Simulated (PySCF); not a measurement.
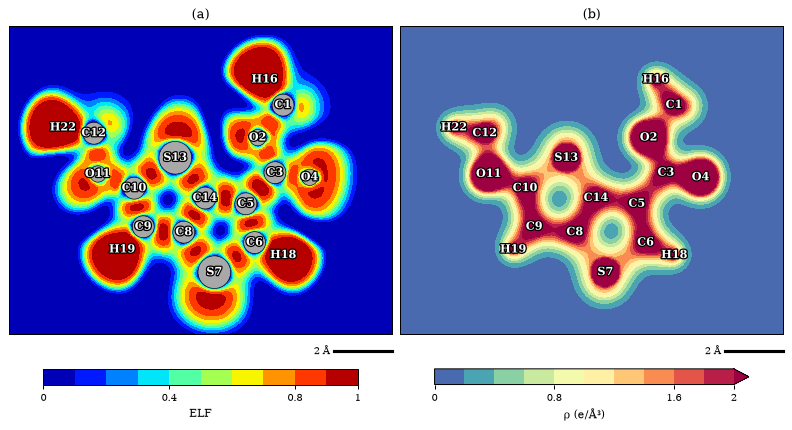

Figure. C$_{9}$H$_{8}$O$_{3}$S$_{2}$ (SMILES COC(=O)c1csc2cc(OC)sc12). (a) electron localisation function; (b) total electron density on the plane of atoms O2, C3 and C5. Grey discs cover the atomic cores in the ELF map.

Geometry: GFN2-xTB.

The calculation used CAM-B3LYP/6-31G*, SCF density, gas phase, non-relativistic in PySCF 2.14.0.

The calculation's input:

```
{"job": {"xc": "CAM-B3LYP", "basis": "6-31G*", "kind": "nmr", "pop": true}, "charge": 0, "multiplicity": 1}
C     -3.049543     1.856198    -0.731712
O     -2.064828     0.921387    -0.323477
C     -2.522402    -0.193563     0.271434
O     -3.691369    -0.418168     0.465396
C     -1.412343    -1.078227     0.642648
C     -1.567036    -2.287515     1.266254
S     -0.080546    -3.098016     1.574342
C      0.811733    -1.800239     0.855628
C      2.178344    -1.537413     0.630363
C      2.343492    -0.333723     0.009149
O      3.529279     0.188001    -0.334823
C      3.517443     1.444975    -0.971534
S      0.826765     0.498044    -0.310426
C     -0.042002    -0.805363     0.409423
H     -3.731792     1.398034    -1.451034
H     -2.511273     2.683532    -1.186668
H     -3.627149     2.199255     0.129355
H     -2.493617    -2.738652     1.559465
H      2.988949    -2.183753     0.904261
H      3.068837     2.207959    -0.327382
H      2.960443     1.403546    -1.912985
H      4.558202     1.693088    -1.168526
```

Command:

```sh
OMP_NUM_THREADS=1 python ens_run.py task.json out
```

### Read the bonding off the picture.

- The plane passes through C, O, S and H nuclei.
- C–O (1.21 Å): the density is about 3.3 e/Å³ at the midpoint; the ELF peaks at about 0.85 between the atoms (a short, multiple covalent bond).
- C–C (1.36 Å): ρ is about 2.2 e/Å³ halfway; the ELF peaks at about 0.95 between the atoms; localised, covalent bonding.
- C–S (1.72 Å): the density is about 1.5 e/Å³ at the midpoint; the ELF peaks at about 0.90 between the atoms (localised, covalent bonding).
- C–H (1.07 Å): ρ is about 2.1 e/Å³ halfway; the ELF climbs to about 1 towards the hydrogen, as it does in any bond to H: a covalent bond by its length.
- C–O (1.34 Å): ρ is about 2.4 e/Å³ halfway; the ELF peaks at about 0.90 between the atoms: a polar covalent bond.
- The ELF also peaks beside S7, O4, O11 and S13, away from the bonds: lone-pair regions.

Timing: the CAM-B3LYP/6-31G* NMR shielding run behind this (22 atoms in its input) took 1.8 min (wall time) on one thread of Arm Neoverse V1, with a peak memory of 1.3 GiB. The host was shared, so the time is rough.
